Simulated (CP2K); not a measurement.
# Inner-shell spectrum of vinylallene, part 3 of 3

Aim: the absorption lines of gas-phase vinylallene (C K edge), atom by atom, and how they depend on functional, basis and the core-level correction.

CP2K 2026.2; core excitations of vinylallene by linear-response TDDFT with core-valence separation.

So far. Step 4 (GW2X correction, C K edge): Against PBEh(45%) in aug-cc-pVDZ, the leading lines move by +6.06 eV (C1, to 287.68), +5.56 eV (C2, to 287.00), +5.92 eV (C3, to 287.64), +5.94 eV (C4, to 287.18) and +5.89 eV (C5, to 286.61). Step 6 (Another basis, C K edge): Against PBEh(45%) in aug-cc-pVDZ, the leading lines move by -0.36 eV (C1, to 281.26), -0.35 eV (C2, to 281.09), -0.32 eV (C3, to 281.40), -0.33 eV (C4, to 280.91) and -0.32 eV (C5, to 280.40); the strength of C1's goes from 0.0472 to 0.0496.

## (7) A changed run, C K edge

Level of this step: core excitations by linear-response TDDFT with core-valence separation, all-electron GAPW, PBEh(45%) (CP2K).

In this try the input is made faulty on purpose, to show what that does.

The input, run.inp:

```
&GLOBAL
  PROJECT mol
  RUN_TYPE ENERGY
  PRINT_LEVEL LOW
  PREFERRED_DIAG_LIBRARY SCALAPACK
&END GLOBAL
&FORCE_EVAL
  &DFT
    BASIS_SET_FILE_NAME EMSL_BASIS_SETS
    POTENTIAL_FILE_NAME POTENTIAL
    AUTO_BASIS RI_XAS MEDIUM
    CHARGE 0
    &MGRID
      CUTOFF 300
      REL_CUTOFF 50
      NGRIDS 5
    &END MGRID
    &QS
      METHOD GAPW
    &END QS
    &POISSON
      PERIODIC NONE
      PSOLVER WAVELET
    &END POISSON
    &SCF
      SCF_GUESS ATOMIC
      EPS_SCF 1.0E-07
      MAX_SCF 3
    &END SCF
    &XC
      &XC_FUNCTIONAL
        &HYB_GGA_XC_PBEH
          _BETA 0.45
        &END HYB_GGA_XC_PBEH
      &END XC_FUNCTIONAL
      &HF
        FRACTION 0.45
        &MEMORY
          MAX_MEMORY 4800
        &END MEMORY
      &END HF
    &END XC
    &XAS_TDP
      &DONOR_STATES
        DEFINE_EXCITED BY_INDEX
        ATOM_LIST 1 2 3 4 5
        STATE_TYPES 1s 1s 1s 1s 1s
        N_SEARCH 5
        LOCALIZE
      &END DONOR_STATES
      TAMM_DANCOFF T
      N_EXCITED 30
      GRID C 150 200
      &KERNEL
        RI_REGION 3
        &XC_FUNCTIONAL
          &HYB_GGA_XC_PBEH
            _BETA 0.45
          &END HYB_GGA_XC_PBEH
        &END XC_FUNCTIONAL
        &EXACT_EXCHANGE
          FRACTION 0.45
        &END EXACT_EXCHANGE
      &END KERNEL
    &END XAS_TDP
    &LOCALIZE
    &END LOCALIZE
  &END DFT
  &SUBSYS
    &CELL
      ABC 14 14 14
      PERIODIC NONE
    &END CELL
    &TOPOLOGY
      &CENTER_COORDINATES
      &END CENTER_COORDINATES
    &END TOPOLOGY
    &COORD
      C     1.972395    1.475225    0.798561
      C     0.940650    0.682570    0.663763
      C    -0.103350   -0.115713    0.527544
      C    -0.691648   -0.493116   -0.751996
      C    -1.758685   -1.302503   -0.878393
      H     2.993096    1.084690    0.815894
      H     1.851452    2.556719    0.899436
      H    -0.566837   -0.523582    1.432353
      H    -0.217789   -0.077941   -1.644444
      H    -2.254753   -1.731247   -0.006029
      H    -2.164531   -1.555103   -1.856690
    &END COORD
    &KIND C
      BASIS_SET aug-cc-pVDZ
      POTENTIAL ALL
    &END KIND
    &KIND H
      BASIS_SET aug-cc-pVDZ
      POTENTIAL ALL
    &END KIND
  &END SUBSYS
&END FORCE_EVAL
```

Run with:

```
$ OMP_NUM_THREADS=2 cp2k.psmp -i run.inp -o run.out
```

Numbers of over 12 decimals in the logs are rounded to 6 here.

The log of the run:

```text
[banner, memory and clock lines left out]
 [... set-up lines ...]
 [... banner ...]
 TOTAL NUMBERS AND MAXIMUM NUMBERS
  Total number of            - Atomic kinds:                                   2
                             - Atoms:                                         11
                             - Shell sets:                                    70
                             - Shells:                                        75
                             - Primitive Cartesian functions:                127
                             - Cartesian basis functions:                    179
                             - Spherical basis functions:                    169
  Maximum angular momentum of the orbital basis functions:                     2
 SCF PARAMETERS         Density guess:                                    ATOMIC
                        max_scf:                                               3
                        max_scf_history:                                       0
                        max_diis:                                              4
                        eps_scf:                                        1.00E-07
                        eps_scf_history:                                0.00E+00
                        eps_diis:                                       1.00E-01
                        eps_eigval:                                     1.00E-05
                        level_shift [a.u.]:                             0.000000
                        Mixing method:                           DIRECT_P_MIXING
                        No outer SCF
 Extrapolation method: initial_guess
 Number of electrons:                                                         36
 Number of occupied orbitals:                                                 18
 Number of molecular orbitals:                                                18
 Number of orbital functions:                                                169
 Number of independent orbital functions:                                    169
 SCF WAVEFUNCTION OPTIMIZATION
  Step     Update method      Time    Convergence         Total energy    Change
     1 P_Mix/Diag. 0.40E+00   10.3     1.35944028      -195.0649721798 -1.95E+02
     2 P_Mix/Diag. 0.40E+00    2.8     0.59867215      -194.4035715933  6.61E-01
     3 P_Mix/Diag. 0.40E+00    2.8     0.36784064      -194.1158157362  2.88E-01
  Leaving inner SCF loop after reaching     3 steps.
  Electronic density on regular grids:        -26.7121928553        9.2878071447
  Core density on regular grids:               36.0000000000       -0.0000000000
  Hard and soft densities (Lebedev):         -214.0826770626     -204.7948696846
  Total Rho_soft + Rho1_hard - Rho1_soft      -36.0000002333
  Total charge density (r-space):              -0.0000002333
  Total Rho_soft + Rho0_soft (g-space):        -0.0000002877
  Overlap energy of the core charge distribution:               2.28078e-05
  Self energy of the core charge distribution:               -154.026577
  Core Hamiltonian energy:                                    -34.941933
  Hartree energy:                                              63.569276
  Exchange-correlation energy:                                 -6.468363
  Hartree-Fock Exchange energy:                               -12.451535
  GAPW| Exc from hard and soft atomic rho1:                    -9.878469
  GAPW| local Eh = 1 center integrals:                        -39.918238
  Total energy:                                              -194.115816
 *******************************************************************************
 *   ___                                                                       *
 *  /   \                                                                      *
 * [ABORT]                                                                     *
 *  \___/     SCF run NOT converged. To continue the calculation regardless,   *
 *    |             please set the keyword IGNORE_CONVERGENCE_FAILURE.         *
 *  O/|                                                                        *
 * /| |                                                                        *
 * / \                                                            qs_scf.F:702 *
 *******************************************************************************
```

Wall time 18 s (2 threads of Arm Neoverse V1, shared host); peak memory 1.8 GiB.

The run stopped without converging, so none of its numbers is a property of the system.

The fault put into the input: the SCF is cut at three steps.

## (8) The C K edge level by level

| level | exact exchange (%) | C1 (eV) | C2 (eV) | C3 (eV) | C4 (eV) | C5 (eV) |
| --- | --- | --- | --- | --- | --- | --- |
| PBE | 0 | 268.83 | 268.39 | 268.10 | 268.05 | 267.68 |
| PBEh(45%) | 45 | 281.62 | 281.44 | 281.72 | 281.24 | 280.72 |
| PBEh(45%) + GW2X | 45 | 287.68 | 287.00 | 287.64 | 287.18 | 286.61 |

Leading lines.

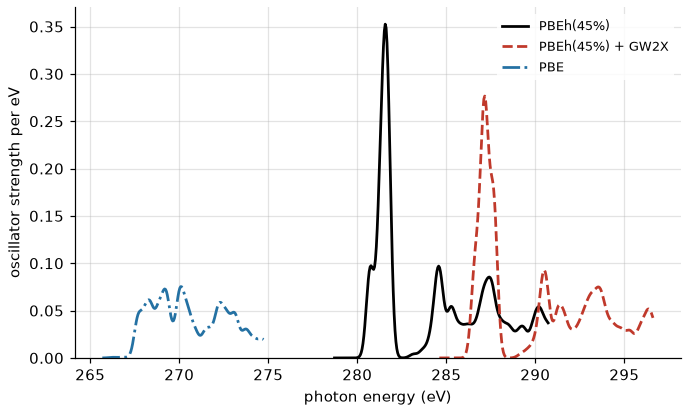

The spectrum at each level.

## (9) Outcome

| Property | Result |
| --- | --- |
| C 1s ionisation energy, PBEh(45%) + GW2X | C1 292.32, C2 292.31, C3 292.33, C4 292.28 and C5 291.80 eV |
| C K edge, leading lines, PBEh(45%) + GW2X | C1 287.68 eV, C2 287.00 eV, C3 287.64 eV, C4 287.18 eV and C5 286.61 eV |

At the C K edge the leading line of C1 moves from 268.8 eV (PBE) to 281.6 eV (PBEh(45%)); with GW2X it lies at 287.7 eV (PBEh(45%)). At PBEh(45%) + GW2X the leading lines run from C5 (bonded to C and 2 H) to C1 (bonded to C and 2 H) over 1.07 eV. Lines are vertical, at one geometry, with no vibrational structure. GW2X ionisation energies and lines can be off by 1 to 2 eV either way, and a good line position may hide errors that cancel. These values hold no scalar relativity, about 0.1 eV for C 1s. Rydberg lines, and the discretised continuum above threshold, depend on the basis and the box.

[Banner, clock and machine lines of the logs are left out without a mark of their own.]

[Logs are printed without paths, hosts, clocks, repeated set-up lines and the standing remarks that a program may print on its own settings, such as how far it seeks lower states.]

[Hosts, paths, dates, database ids (printed as entryN), source tags and the programs' standing remarks are cut or masked in the printed files.]
